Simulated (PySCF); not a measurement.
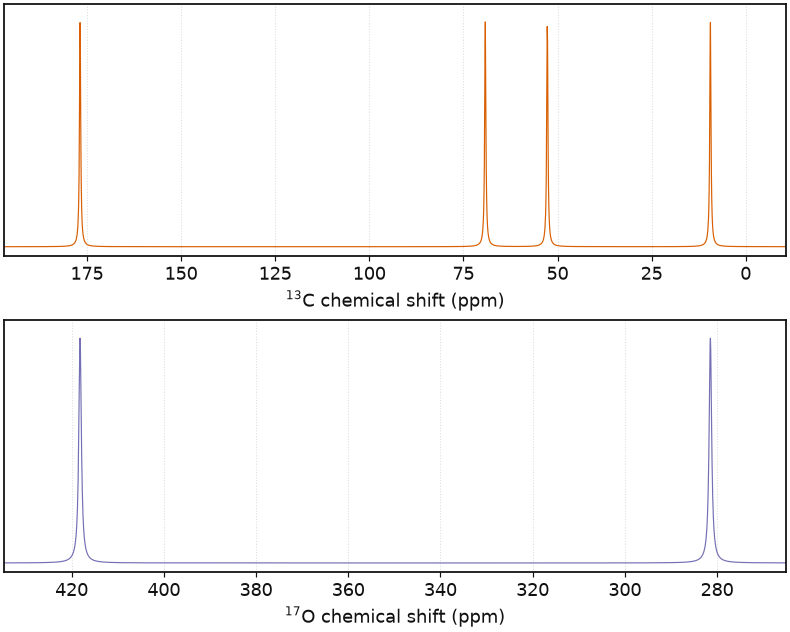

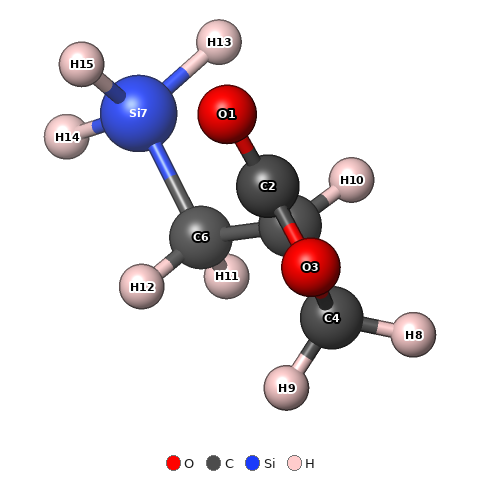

Spectrum and numbered structure of C₄H₈O₂Si, SMILES O=C1OC[C@H]1C[SiH3]. GIAO shifts, PBE0/pcSseg-1 (IEF-PCM benzene) in PySCF 2.14.0, at a PBE0-D3(BJ)/def2-SVP geometry (no frequency check), against TMS for ¹³C and H₂O for ¹⁷O computed at the same level (¹⁷O: a single water molecule, while the usual scale starts at liquid water and gives values some tens of ppm lower). fully decoupled, line heights follow the number of nuclei, widths are arbitrary (no quadrupolar broadening); values of one conformer, averaged over methyl-type rotors and exact or near symmetry; other conformers aren't averaged in.

Q: Which atoms give which ¹³C line?

A:
```csv
δ (ppm),nuclei,atoms
176.8,1,C2
69.2,1,C4
52.7,1,C5
9.4,1,C6
```

Q: Which atoms give which ¹⁷O line?

A:
| δ (ppm) | nuclei | atoms |
| --- | --- | --- |
| 418.2 | 1 | O1 |
| 281.4 | 1 | O3 |

Time and hardware: the PBE0/pcSseg-1 NMR shielding run behind this (15 atoms in its input) took 33 s on one thread of Intel Xeon Platinum 8259CL, with a peak memory of 0.86 GiB. The host was shared with other jobs.
